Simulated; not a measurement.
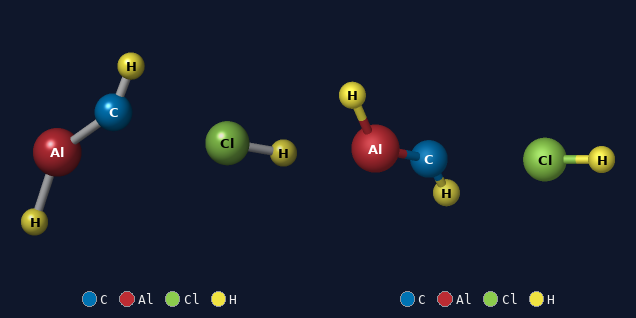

The same structure drawn twice, from different directions.

The species has charge −1 and is a spin singlet. The geometry was computed by an optimisation with PBE-D4/def2-SVPD. No frequency run is at hand to confirm it as a minimum.

Q: What is the molecular formula?

A: CH3AlCl(-), 6 atoms: 1 carbon, 3 hydrogen, 1 aluminium and 1 chlorine. Judged by distances it falls into 2 fragments: CH2Al, HCl.

Q: How many bonds of each kind are drawn?

A: 1 C–Al, 1 Cl–H, 1 C–H, 1 Al–H. Sticks follow a distance rule.

Q: How many sets of symmetry-equivalent atoms are there?

A: 6: 1 C, 1 Al, 1 Cl, 1 H, 1 H, 1 H.

Q: What is the point group of this geometry?

A: C1.

Run time: the run behind this (6 atoms in its input) took 34 s of wall time on 2 threads of Arm Neoverse V1. The host was shared, and the program was a development build.
